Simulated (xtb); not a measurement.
**CH7AlOSn (SMILES [CH3][SnH2][O][AlH2]) at GFN2-xTB**

Aim: the vertical singlet–triplet gap of CH7AlOSn at GFN2-xTB, from 2 runs. 

The results are computed with xtb 6.7.1.

17 further runs of the same task are left out: 17 set aside as unsound or not needed.

### 1 The molecule

CH7AlOSn has 11 atoms, charge 0, and is taken as a singlet. As SMILES, `[CH3][SnH2][O][AlH2]`. Geometry: relaxed at PBE0-D4/def2-TZVP. This is one conformer, not always the lowest.

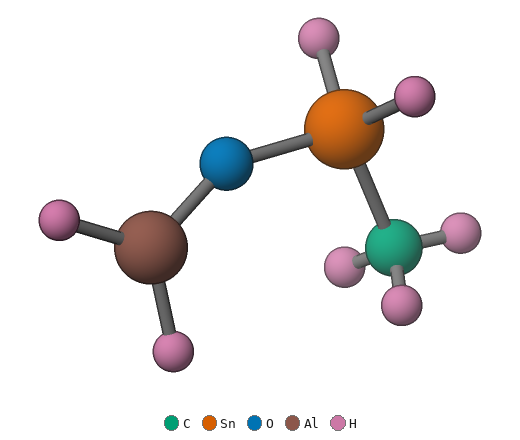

The structure, seen from a chosen angle (carbon teal, tin orange, oxygen blue, aluminium brown, hydrogen pink).

### 2 Energy and forces at GFN2-xTB

input.xyz reads:

```xyz
11

C     -1.18670000     1.38250000    -0.11840000
Sn    -0.82940000    -0.43350000     0.94040000
O      0.78770000    -1.23500000     0.18580000
Al     2.11980000    -1.07410000    -0.82040000
H     -2.06650000     1.88910000     0.28080000
H     -0.32180000     2.03850000    -0.01970000
H     -1.34980000     1.16560000    -1.17410000
H     -2.05940000    -1.59750000     0.71070000
H     -0.48890000    -0.18650000     2.59750000
H      2.33640000     0.28520000    -1.61470000
H      3.12400000    -2.29120000    -0.94740000
```

On the command line:

```sh
$ xtb --chrg 0 --json --grad -- input.xyz | tee xtb.out
```

Standard output:

```text
* xtb version 6.7.1
[...]
          :  # basis functions                  35          :
[...]
          :  # electrons                        24          :
[...]
          :  Hamiltonian                  GFN2-xTB          :
[...]
          :  net charge                          0          :
          :  unpaired electrons                  0          :
[...]
   *** convergence criteria satisfied after 14 iterations ***
[...]
         ::                     SUMMARY                     ::
         :::::::::::::::::::::::::::::::::::::::::::::::::::::
         :: total energy             -12.984223565523 Eh    ::
         :: gradient norm              0.031078013291 Eh/a0 ::
         :: HOMO-LUMO gap              4.506399975257 eV    ::
         ::.................................................::
         :: SCC energy               -13.070729007781 Eh    ::
         :: -> isotropic ES            0.059616868756 Eh    ::
         :: -> anisotropic ES          0.000798437142 Eh    ::
         :: -> anisotropic XC         -0.004864446174 Eh    ::
         :: -> dispersion             -0.006081227974 Eh    ::
         :: repulsion energy           0.086505442258 Eh    ::
         :: add. restraining           0.000000000000 Eh    ::
         :: total charge              -0.000000000000 e     ::
         :::::::::::::::::::::::::::::::::::::::::::::::::::::
[...]
        12        2.0000           -0.3952666             -10.7558 (HOMO)
        13                         -0.2296595              -6.2494 (LUMO)
[...]
     #   Z          covCN         q      C6AA      α(0)
     1   6 C        3.657    -0.138    23.495     6.958
     2  50 Sn       3.650     0.228   323.196    32.806
     3   8 O        1.507    -0.442    21.802     6.297
     4  13 Al       2.619     0.422    92.856    19.687
     5   1 H        0.925     0.058     2.225     2.333
     6   1 H        0.926     0.078     1.997     2.210
     7   1 H        0.926     0.075     2.030     2.228
     8   1 H        0.925     0.020     2.731     2.584
     9   1 H        0.924     0.019     2.749     2.593
    10   1 H        0.870    -0.162     8.372     4.531
    11   1 H        0.872    -0.158     8.149     4.470
[...]
     #   Z sym  total        # sym  WBO       # sym  WBO       # sym  WBO
 ---------------------------------------------------------------------------
     1   6 C    3.991 --     5 H    0.977     7 H    0.961     6 H    0.960
                             2 Sn   0.750     8 H    0.127     9 H    0.127
     2  50 Sn   2.964 --     1 C    0.750     3 O    0.740     9 H    0.696
                             8 H    0.695
     3   8 O    2.399 --     4 Al   1.411     2 Sn   0.740
     4  13 Al   3.237 --     3 O    1.411    10 H    0.899    11 H    0.892
     5   1 H    0.997 --     1 C    0.977
     6   1 H    0.994 --     1 C    0.960
     7   1 H    0.994 --     1 C    0.961
     8   1 H    0.998 --     2 Sn   0.695     1 C    0.127     9 H    0.102
     9   1 H    0.998 --     2 Sn   0.696     1 C    0.127     8 H    0.102
    10   1 H    0.973 --     4 Al   0.899
    11   1 H    0.970 --     4 Al   0.892
[...]
molecular dipole:
                 x           y           z       tot (Debye)
 q only:       -1.225       0.829       0.386
   full:       -0.782       0.945      -0.040       3.119
molecular quadrupole (traceless):
[...]
          | TOTAL ENERGY              -12.984223565523 Eh   |
          | GRADIENT NORM               0.031078013291 Eh/α |
          | HOMO-LUMO GAP               4.506399975257 eV   |
           -------------------------------------------------
[...]
```

Standard error:

```text
normal termination of xtb
```

It took 0.038 s on 1 thread of Intel Xeon Platinum 8488C (Sapphire Rapids), shared host.

### 3 The triplet, same level

start.xyz reads:

```xyz
11

C     -1.18670000     1.38250000    -0.11840000
Sn    -0.82940000    -0.43350000     0.94040000
O      0.78770000    -1.23500000     0.18580000
Al     2.11980000    -1.07410000    -0.82040000
H     -2.06650000     1.88910000     0.28080000
H     -0.32180000     2.03850000    -0.01970000
H     -1.34980000     1.16560000    -1.17410000
H     -2.05940000    -1.59750000     0.71070000
H     -0.48890000    -0.18650000     2.59750000
H      2.33640000     0.28520000    -1.61470000
H      3.12400000    -2.29120000    -0.94740000
```

On the command line:

```sh
$ xtb start.xyz --gfn2 --grad -c 0 -u 2 > out.txt 2> xtb.err
```

Standard output, shortened:

```text
* xtb version 6.7.1
[...]
          :  # basis functions                  35          :
[...]
          :  # electrons                        24          :
[...]
          :  Hamiltonian                  GFN2-xTB          :
[...]
          :  net charge                          0          :
          :  unpaired electrons                  2          :
[...]
   *** convergence criteria satisfied after 41 iterations ***
[...]
         ::                     SUMMARY                     ::
         :::::::::::::::::::::::::::::::::::::::::::::::::::::
         :: total energy             -12.804949119312 Eh    ::
         :: gradient norm              0.047490388762 Eh/a0 ::
         :: HOMO-LUMO gap              0.822963591806 eV    ::
         ::.................................................::
         :: SCC energy               -12.891454561571 Eh    ::
         :: -> isotropic ES            0.044352901028 Eh    ::
         :: -> anisotropic ES         -0.003513313672 Eh    ::
         :: -> anisotropic XC          0.001594036074 Eh    ::
         :: -> dispersion             -0.005738654717 Eh    ::
         :: repulsion energy           0.086505442258 Eh    ::
         :: add. restraining           0.000000000000 Eh    ::
         :: total charge               0.000000000150 e     ::
         :::::::::::::::::::::::::::::::::::::::::::::::::::::
[...]
        13        1.0000           -0.2309761              -6.2852 (HOMO)
        14        0.0000           -0.2007327              -5.4622 (LUMO)
[...]
molecular dipole:
                 x           y           z       tot (Debye)
 q only:       -0.261       0.613      -0.179
   full:       -0.010       0.915      -0.581       2.756
molecular quadrupole (traceless):
[...]
          | TOTAL ENERGY              -12.804949119312 Eh   |
          | GRADIENT NORM               0.047490388762 Eh/α |
          | HOMO-LUMO GAP               0.822963591806 eV   |
           -------------------------------------------------
[...]
```

Standard error:

```text
normal termination of xtb
```

Wall time 0.046 s (1 thread of Intel Xeon Platinum 8488C (Sapphire Rapids), shared host).

### 4 What came out

Level: GFN2-xTB.

```
                                        quantity          value
                           singlet: total energy   -12.98422 Eh
                          singlet: dipole moment         3.12 D
                            singlet: HOMO energy      -10.76 eV
                            singlet: LUMO energy       -6.25 eV
                          singlet: HOMO–LUMO gap        4.51 eV
                      singlet: dispersion energy  -15.97 kJ/mol
               singlet: largest force on an atom     0.942 eV/Å
         singlet: mean polarisability (D4 model)     86.7 bohr³
                           triplet: total energy   -12.80495 Eh
                          triplet: dipole moment         2.76 D
            triplet: HOMO energy (partly filled)       -6.29 eV
                            triplet: LUMO energy       -5.46 eV
                      triplet: dispersion energy  -15.07 kJ/mol
               triplet: largest force on an atom     1.190 eV/Å
         triplet: mean polarisability (D4 model)     84.7 bohr³
vertical energy of the triplet above the singlet       4.878 eV
```

What this shows: The method runs without spin polarisation, so open shells lack the exchange term that lowers high spin: such gaps come out too high and can have the wrong sign. The largest force (singlet) is 0.94 eV/Å: the shape isn't a stationary point for this species at this level. At this shape the triplet lies 4.88 eV (112 kcal/mol) above the singlet. Mulliken charges (singlet) run from -0.44 on O3 to +0.42 on Al4.
